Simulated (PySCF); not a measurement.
Run report: AlBNH4F, excited-state calculation

AlBNH4F, SMILES [NH2][AlH][BH]F, computed with CIS/pc-1, RHF (PySCF 2.14.0).

The geometry comes from this level: PBE0-D4/def2-TZVP.

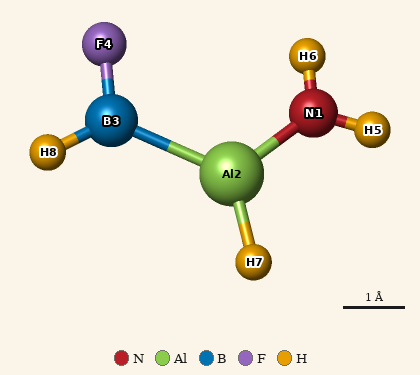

Fig. 1: The structure (ball-and-stick view, seen at an oblique angle; atoms are numbered from 1 in the order of the input). Sticks mark near contacts. Bond lengths as drawn: Al–B 2.17 Å, Al–H 1.59 Å, Al–N 1.77 Å, B–F 1.33 Å, B–H 1.21 Å and H–N 1.01 Å.

**Input file (calc.py)**
```python
# [NH2][AlH][BH]F
from pyscf import gto, scf, tdscf

mol = gto.M(
    atom='mol.xyz',
    verbose=3,
    charge=0,
    basis='pc-1',
    spin=0,
    max_memory=1860,
)

hf = scf.RHF(mol)
hf.conv_tol = 1e-10
hf.kernel()
if not hf.converged:
    hf = hf.newton().run(hf.mo_coeff, hf.mo_occ)

e_final = hf.e_tot
print(f'total energy: {e_final:.8f} hartree')

td = hf.TDA()
td.nstates = 3
td.kernel()
td.analyze()
roots = td.e * 27.211386
osc = td.oscillator_strength()
print('state   eV      nm      f')
for i, (w, f) in enumerate(zip(roots, osc), 1):
    print('%3d %9.4f %8.1f %9.5f' % (i, w, 1239.842 / w, f))
```

**File mol.xyz**
```
8

N     -1.034900     1.238000     0.178100
Al     0.358400     0.247200     0.637000
B      0.824000    -1.438600    -0.645900
F      0.022100    -1.693000    -1.675500
H     -1.365500     2.050100     0.674400
H     -1.614500     1.063500    -0.627700
H      1.149400     0.679500     1.946200
H      1.753200    -2.203800    -0.542400
```

Run as:
```bash
OMP_NUM_THREADS=1 python calc.py
```

**The program's output**
```
converged SCF energy = -422.819019578148
total energy: -422.81901958 hartree
Excitation energies (eV)
[4.39056832 6.99850078 7.28835444]

** Singlet excitation energies and oscillator strengths **
state   eV      nm      f
  1    4.3906    282.4   0.01948
  2    6.9985    177.2   0.09820
  3    7.2884    170.1   0.00255
```

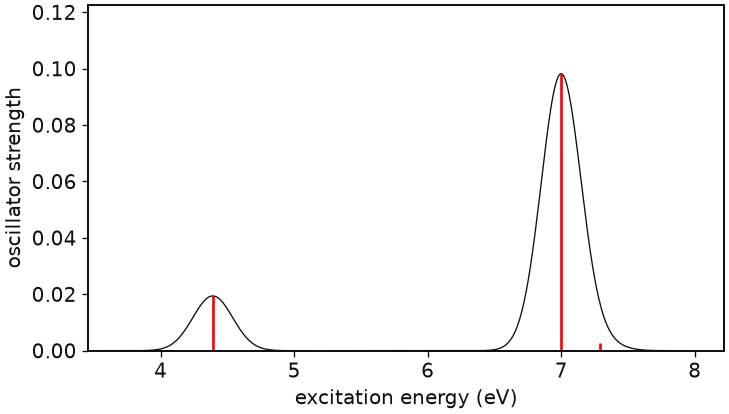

Fig. 2: Computed excitations as sticks (degenerate states added up, dark ones marked on the axis), with a Gaussian envelope of 0.35 eV full width at half maximum, scaled to the tallest. Of the 3 states the lowest lies at 4.39 eV (f = 0.019); the strongest line is at 7.00 eV, or 177 nm (f = 0.098).

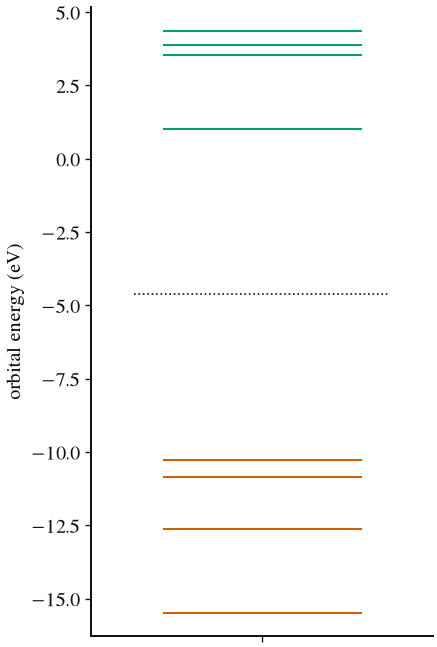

Fig. 3: Orbital energies near the frontier (SCF reference); the dotted line parts filled from empty levels, and levels within 0.02 eV of each other stand side by side. Highest filled −10.26 eV, lowest empty 1.01 eV, 11.27 eV apart.

**Key numbers**

| quantity | value |
| --- | --- |
| outcome | converged |
| total energy | −422.819020 hartree |
| basis functions | 80 |
| HOMO of the SCF reference | −10.26 eV |
| LUMO of the SCF reference | 1.01 eV |
| lowest excitation | 4.39 eV |
| hardware | 1 thread of Arm Neoverse V1, 24 GiB of memory available, shared host |
| wall time | 7.5 s |
| peak memory | 0.16 GiB |
